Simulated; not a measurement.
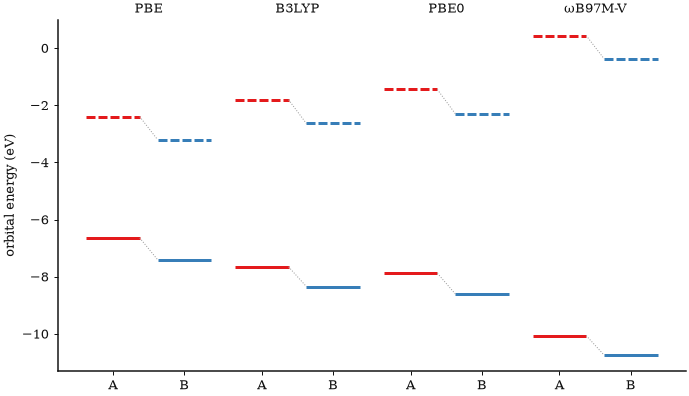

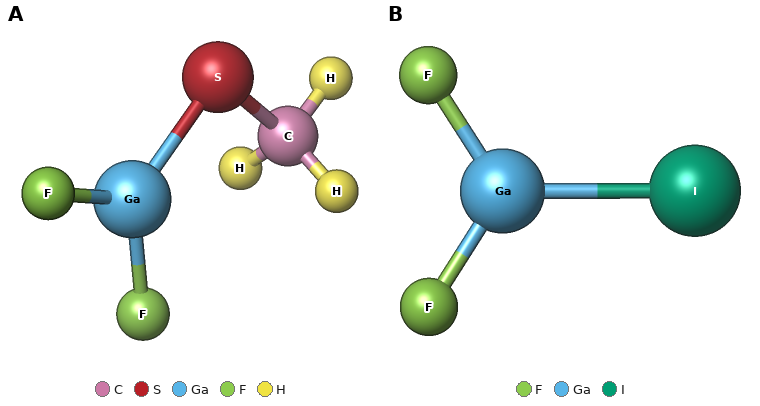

One change: A, CH₃F₂GaS (SMILES C[S][Ga]([F])[F]), becomes B, GaIF₂ (SMILES [F][Ga]([F])[I]). CH₃S (bound through S) on Ga is replaced by I. HOMO (solid) and LUMO (dashed) computed in def2-TZVPP at PBE0-D4/def2-TZVP geometries, both minima by their frequencies, gas phase. Empty levels above zero depend strongly on the basis.

### What does the change do to HOMO and LUMO?

PBE: the HOMO falls by 0.76 eV, the LUMO falls by 0.80 eV, and the separation goes from 4.24 to 4.20 eV. B3LYP: the HOMO falls by 0.69 eV, the LUMO falls by 0.83 eV, and the separation goes from 5.85 to 5.71 eV. PBE0: the HOMO falls by 0.72 eV, the LUMO falls by 0.85 eV, and the separation goes from 6.43 to 6.31 eV. ωB97M-V: the HOMO falls by 0.68 eV, the LUMO falls by 0.81 eV, and the separation goes from 10.50 to 10.37 eV.

### Do the functionals agree on the effect?

They agree on the direction for both levels; the HOMO shift lies between −0.76 and −0.68 eV and the LUMO shift between −0.85 and −0.80 eV, while the separations themselves differ by up to 6.3 eV between functionals.

Known limits of this run: core potentials past krypton; spin-orbit coupling is left out, and with I it can shift these values; one conformer of each flexible molecule.
